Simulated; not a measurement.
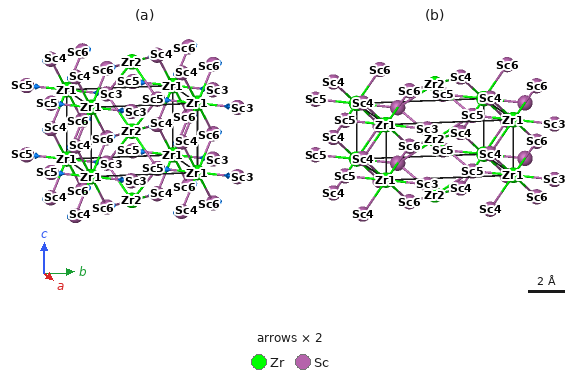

The structure of crystalline ZrSc$_{2}$ (built on the rutile_136 type) (coarse preliminary run) before (left) and after (right) a relaxation, at one scale. The blue arrows give the displacements (the part carried along by the change of the cell is left out), magnified 2 times.

Style: ball-and-stick. Shown: the cell of the calculation, slightly off an axis.

Case: rutile type (P4_2/mnm, No. 136).

The calculation used DFT PBE, scalar-relativistic, plane waves, PAW. Settings: plane-wave cutoff 420 eV; k-point mesh 4 × 4 × 4; occupations gaussian; smearing width 0.1 eV; no spin polarisation; cell and atoms relaxed; force threshold 0.04 eV/Å; at most 70 steps.

Describe what moved and what it gained.

Answer. The energy falls by 610 meV per atom in 8 accepted moves (10 points after the start). Largest force component: 0.9 eV/Å at the start, 0.00057 eV/Å at the end. Pressure: 6.24 GPa at the start and 0.14 GPa at the end. At 2 points the geometry stayed and the basis and grid were re-selected for the new cell (energy shift of 6.6 meV per atom at most each time). The largest moves relative to the cell, 0.46 Å, are those of Sc3, Sc4, Sc5 and Sc6. Sc3 goes along [−1 −1 0]. Zr stays in place. The drawn cell changes as follows: a = b 6.160 → 7.381 Å (+19.8 %), c 3.968 → 3.181 Å (−19.8 %); the volume changes by +15.1 %. Among the contacts that change: Sc3–Sc5 3.380 → 4.968 Å, Sc3–Sc3 3.968 → 3.181 Å, Zr1–Zr1 3.968 → 3.181 Å, Zr1–Sc4 2.606 → 2.950 Å. Bond angles that change, for instance: Zr2–Sc3–Zr2 99.1° → 65.3°, Sc4–Zr1–Sc4 99.1° → 65.3°, Sc4–Zr1–Sc6 80.9° → 114.7°. The space group stays P4_2/mnm (No. 136). Cost: 2 min on 1 thread of Arm Neoverse V1, on a shared host, peak memory 0.48 GiB.

Limits of the set-up: the k-point mesh is coarse for a cell with partly filled bands.
